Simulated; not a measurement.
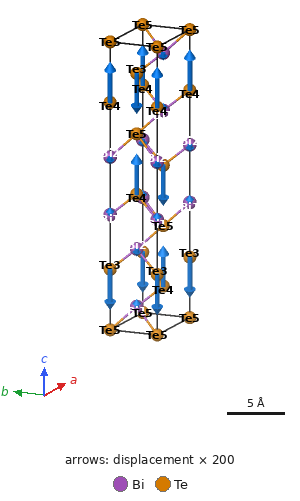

A relaxation of a crystal of Bi2Te3 (built on the tetradymite type). The starting structure is drawn; blue arrows show the displacements (the part carried along by the change of the cell is left out), magnified 200 times.

The picture is a ball-and-stick view of the conventional cell (3 times the calculation's cell), seen from a free direction. Lengths and directions refer to the drawn axes.

Level of theory: DFT, PBE-D3(BJ), plane waves, PAW. Set-up: plane-wave cutoff 420 eV; k-point mesh 6 × 6 × 6; occupations fermi dirac; smearing width 0.02 eV; no spin polarisation; cell and atoms relaxed; force threshold 0.005 eV/Å.

Question: Which element moves most?

Answer: Tellurium: up to 0.021 Å, against 0.004 Å for bismuth.

Question: Describe the change and its energy.

Answer: The largest moves relative to the cell, 0.021 Å, are those of Te3 and Te4. Te4 goes along +c. Largest moves by element: Te 0.021 Å, Bi 0.004 Å. The volume changes by +9.2 %, with a = b 4.273 → 4.388 Å (+2.7 %), c 29.235 → 30.278 Å (+3.6 %). Some distances before and after: Bi1–Te4 2.972 → 3.069 Å, Bi1–Te5 3.144 → 3.241 Å. The space group stays R-3m (No. 166). After 4 accepted moves (5 points after the start) the energy has fallen by 51.4 meV per atom. The largest force component goes from 0.76 to 0.0041 eV/Å. Pressure: 5.95 GPa at the start and −0.01 GPa at the end. At 1 point the geometry stayed and the basis and grid were re-selected for the new cell (energy shift of 0.5 meV per atom at most each time). The run took 22 s on 2 threads of AMD EPYC 7R13 Processor (Zen 3), on a shared host, peak memory 0.59 GiB.
